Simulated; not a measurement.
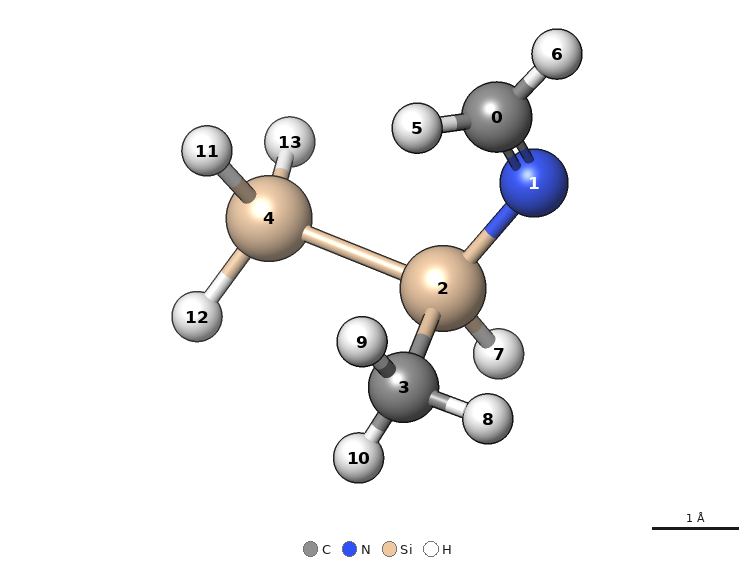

The structure as it stands in the input. Atoms are numbered from 0, in the order of the input.

Input file:

```yaml
crystal:
  periodic: [false, false, false]
  atoms:
    - {symbol: C, position_ang: [-1.542500, -0.828100, 1.387900]}
    - {symbol: N, position_ang: [-1.674400, -0.735900, 0.091400]}
    - {symbol: Si, position_ang: [-0.387000, -0.002600, -0.804800]}
    - {symbol: C, position_ang: [-0.129800, 1.750000, -0.199400]}
    - {symbol: Si, position_ang: [1.691600, -1.088000, -0.573500]}
    - {symbol: H, position_ang: [-0.748700, -0.382200, 1.977900]}
    - {symbol: H, position_ang: [-2.390300, -1.239200, 1.949400]}
    - {symbol: H, position_ang: [-0.703700, 0.019000, -2.230300]}
    - {symbol: H, position_ang: [-1.152900, 2.286700, -0.247700]}
    - {symbol: H, position_ang: [0.101000, 1.788600, 0.878500]}
    - {symbol: H, position_ang: [0.528000, 2.294100, -0.757900]}
    - {symbol: H, position_ang: [2.074700, -1.114900, 0.904900]}
    - {symbol: H, position_ang: [2.707200, -0.311300, -1.297000]}
    - {symbol: H, position_ang: [1.613900, -2.465500, -1.050500]}
basis:
  gaussian: {orbitals: def2-SVP}
hamiltonian: {xc: pbe, dispersion: d4}
relax: {f_tol: 0.03, max_steps: 200}
```

Command:

```sh
dft run in.yaml --threads 4 --pin off --events-out ev --progress --plain --max-ram 10444MiB
```

Output (its end):

```
mean field -19444.78417488 eV, -714.5826382789 hartree, gradient 2.0e-5 eV, S^2 0.000000; 1 other end points of the search recorded, 0 dependent functions left out
the calculation of the forces begins
reference -19444.78421561 eV, -714.5826397755 hartree; 28, 28 occupied and 95, 95 virtual orbitals, 1402 factors
Total energy: -19445.10687602 eV, -714.5944973269 hartree
Atom 0 at    -1.823833    -0.749580     1.412110 Å, force     0.004093    -0.017407    -0.021820 eV/Å
Atom 1 at    -1.317972    -1.054840     0.283364 Å, force    -0.006064     0.018027     0.023842 eV/Å
Atom 2 at    -0.264898    -0.018149    -0.700519 Å, force    -0.005759    -0.006378     0.005636 eV/Å
Atom 3 at    -0.109539     1.776249    -0.105842 Å, force    -0.000140    -0.000798     0.008827 eV/Å
Atom 4 at     1.822526    -1.109503    -0.684116 Å, force     0.007307     0.000999    -0.002991 eV/Å
Atom 5 at    -1.698262     0.236538     1.933940 Å, force     0.001718    -0.003054    -0.006174 eV/Å
Atom 6 at    -2.451884    -1.489450     1.963800 Å, force     0.001235     0.006434     0.002775 eV/Å
Atom 7 at    -0.836234    -0.048961    -2.092718 Å, force     0.002936    -0.000005    -0.000511 eV/Å
Atom 8 at    -1.100842     2.274439    -0.077411 Å, force     0.001894    -0.000717    -0.001586 eV/Å
Atom 9 at     0.336224     1.831891     0.908455 Å, force    -0.000800    -0.000042    -0.005550 eV/Å
Atom 10 at     0.541337     2.353018    -0.794658 Å, force    -0.000387     0.001031    -0.000260 eV/Å
Atom 11 at     2.364266    -1.152066     0.722569 Å, force    -0.004944     0.002651    -0.001319 eV/Å
Atom 12 at     2.812488    -0.360127    -1.540341 Å, force     0.001214    -0.000765    -0.000212 eV/Å
Atom 13 at     1.713723    -2.518759    -1.199734 Å, force    -0.002304     0.000024    -0.000658 eV/Å
Dipole moment:    -0.061190     0.346908     0.214912 e Å
```

The run behind this (14 atoms in its input) needed 46 s (wall time) on 4 threads of Arm Neoverse N1. The host was shared, so the time is rough. The program was a development build.
